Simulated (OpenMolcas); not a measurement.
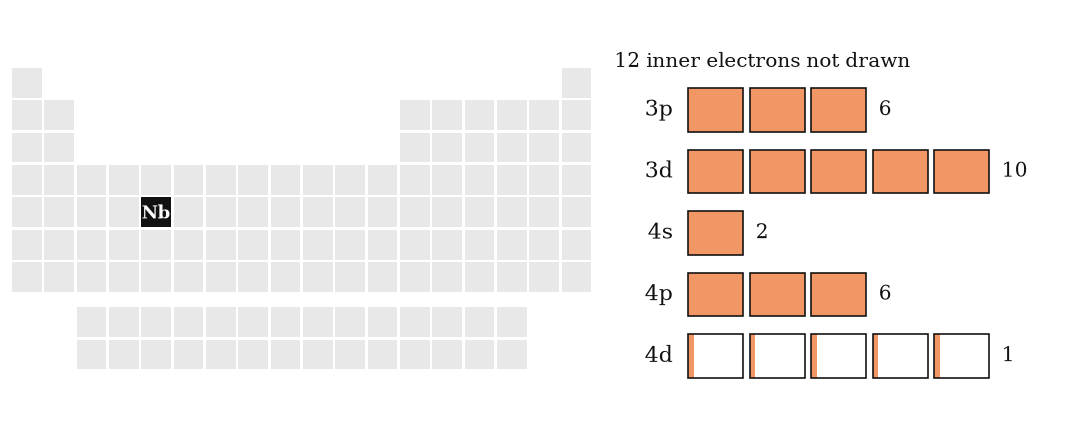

Figure 1. Left, the place of niobium in the periodic table; right, the outer shells of the leading configuration of the lowest level: a box for each of the 2l + 1 orbitals, shaded by the share of the shell that is filled, with the electron count at the right.

Multiconfigurational calculation, with input and output: Nb⁴⁺ complex

Nb⁴⁺ with 6 ligands (S; octahedron, 2.35 Å), neutralised by 6 outer point charges of +1.3 e, whose field is part of the energies. Computed at this level: state-averaged SS-CASPT2, IPEA shift 0.25, imaginary shift 0.1 hartree, active space 1 electron in the shell 4d, basis ANO-RCC-VDZP on the metal and ANO-RCC-VDZP on the ligands, DKH2 scalar Hamiltonian, spin-orbit coupling by RASSI with atomic mean-field integrals (OpenMolcas).

Input:
```
&GATEWAY
Coord
7

Nb 0.0 0.0 0.0
S 2.350000 0.000000 0.000000
S 0.000000 2.350000 0.000000
S -2.350000 0.000000 0.000000
S 0.000000 -2.350000 0.000000
S 0.000000 0.000000 2.350000
S 0.000000 0.000000 -2.350000
Basis=Nb.ANO-RCC-VDZP,S.ANO-RCC-VDZP
Group=XYZ
NoMove
AngMom=0.0 0.0 0.0
AMFI
RICD
XField
3 Angstrom 0
5.150000 0.000000 0.000000 1.333333
0.000000 5.150000 0.000000 1.333333
0.000000 0.000000 5.150000 1.333333
&SEWARD
&RASSCF
FileOrb=start.orb
Symmetry=1
Spin=2
nActEl=1 0 0
Inactive=36 36
Ras2=5 0
CIRoot=5 5 1
SDav=5
CIMx=300
Iter=150 100
PrWF=0.3
OrbListing=Nothing
MaxOrb=0
LevShft=1.0
>>> COPY $Project.JobIph JOB001
&RASSI
NrOfJobIphs=1 5
1 2 3 4 5
IphNames
JOB001
EJob
SpinOrbit
DIPRint=1.0
SOCoupling=1000.0
Subsets=2
Property=9
'ANGMOM' 1 'ANGMOM' 2 'ANGMOM' 3 'MLTPL  1' 1 'MLTPL  1' 2 'MLTPL  1' 3
'AMFI' 1 'AMFI' 2 'AMFI' 3
SOProperty=3
'ANGMOM' 1 'ANGMOM' 2 'ANGMOM' 3
>>> COPY JOB001 $Project.JobIph
&CASPT2
Multistate=5 1 2 3 4 5
NoMult
Frozen=24 24
IPEA=0.25
Imaginary=0.1
MaxIter=60
WThr=0.0 0.3 0.05
PrWF=0.5
NoMix
```

The file start.orb holds starting orbitals from an earlier step. A driver script formed the levels outside the program, from RASSI's spin-orbit matrix and the CASPT2 energies (for multi-state variants, the effective Hamiltonian), averaged over the components of each term or state. The log and the time are those of the CASPT2 step.

Hardware: 1 thread of Arm Neoverse N1, 24 GiB of memory available, shared host.

Run as:
```bash
OMP_NUM_THREADS=1 MOLCAS_MEM=2457 MOLCAS_PROJECT=a pymolcas a.inp > a.log  # once for each step of the input, in one work folder
```

Output (extracts):
```
--- CASPT2 ---
Orbital specifications:
      -----------------------

      Symmetry species                           1   2
                                                ag  au
      Frozen orbitals                           24  24
      Inactive orbitals                         12  12
      Active orbitals                            5   0
      Secondary orbitals                        34  40
      Deleted orbitals                           0   0
      Number of basis functions                 75  76
Type of calculation                        SS-CASPT2
      Fock operator                              state-specific
      IPEA shift                                 0.25
      Real shift                                 0.00
      Imaginary shift                            0.10
      The input orbitals will be transformed to quasi-canonical
Reference energy:       -6212.1181742048
      E2 (Non-variational):      -1.0829491631
      Shift correction:          -0.0039357085
      E2 (Variational):          -1.0868848717
      Total energy:           -6213.2050590765
      Residual norm:              0.0000003342
      Reference weight:           0.61793
      Contributions to the CASPT2 correlation energy
      Active & Virtual Only:         -0.0000000008
      One Inactive Excited:          -0.0458552599
      Two Inactive Excited:          -1.0370939024
Reference energy:       -6212.1181742048
      E2 (Non-variational):      -1.0829574708
      Shift correction:          -0.0039359825
      E2 (Variational):          -1.0868934533
      Total energy:           -6213.2050676581
      Residual norm:              0.0000003344
      Reference weight:           0.61792
      Contributions to the CASPT2 correlation energy
      Active & Virtual Only:         -0.0000000008
      One Inactive Excited:          -0.0458585909
      Two Inactive Excited:          -1.0370988791
::    CASPT2 Root  1     Total energy:  -6213.20505908
::    CASPT2 Root  2     Total energy:  -6213.20506766
::    CASPT2 Root  3     Total energy:  -6213.20505811
::    CASPT2 Root  4     Total energy:  -6213.17208824
::    CASPT2 Root  5     Total energy:  -6213.17209223
```

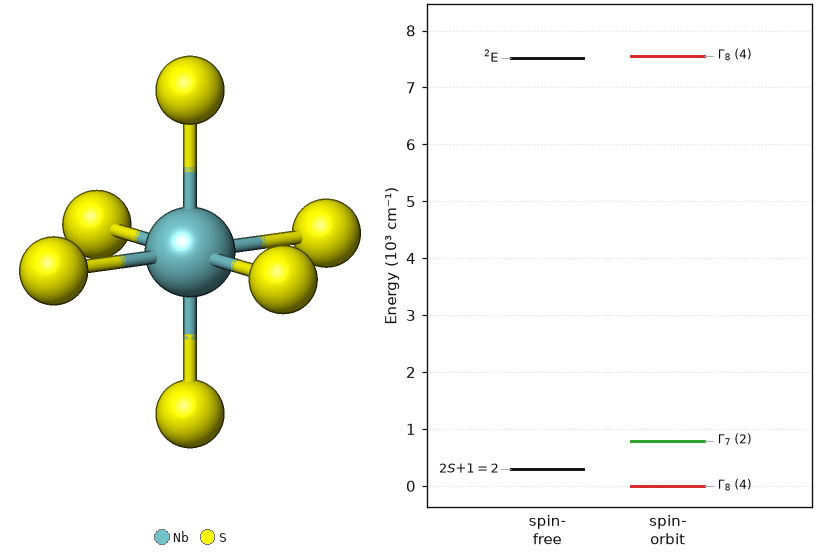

Figure 2. Nb⁴⁺ (4d) with 6 ligands, S²⁻, at 2.35 Å (arrangement: octahedron, Oh), neutralised by outer point charges of +1.3 e, and its levels. Labels give the representation in O, Td, D4 or D3 as the site allows (double group for half-integer spin) where it could be assigned and, in brackets, the degeneracy; spin-free states, where drawn, share the zero of the spin-orbit levels. The ground level is Γ₈, 4-fold degenerate, 100 % from states of spin multiplicity 2. The next level lies at 797 cm⁻¹ (Γ₇). A ligand-field fit to the spin-free states gives |10Dq| = 7,240 cm⁻¹.

Key numbers:

```
                                 quantity                value
                                  outcome            converged
      energy of the lowest spin-free term  −6213.20506 hartree
    energy of the lowest spin-orbit level  −6213.20638 hartree
                CASPT2 correlation energy      −1.0869 hartree
largest spread among components of a term             2.1 cm⁻¹
                  lowest reference weight                0.609
                                wall time                 20 s
                              peak memory             0.38 GiB
```

Notes:

Caveats: covalent bonds, ligand orbitals missing from the active space; bare point charges leave oxide and sulfide ligands too diffuse, field too small; distances are set from ionic radii, not optimised.
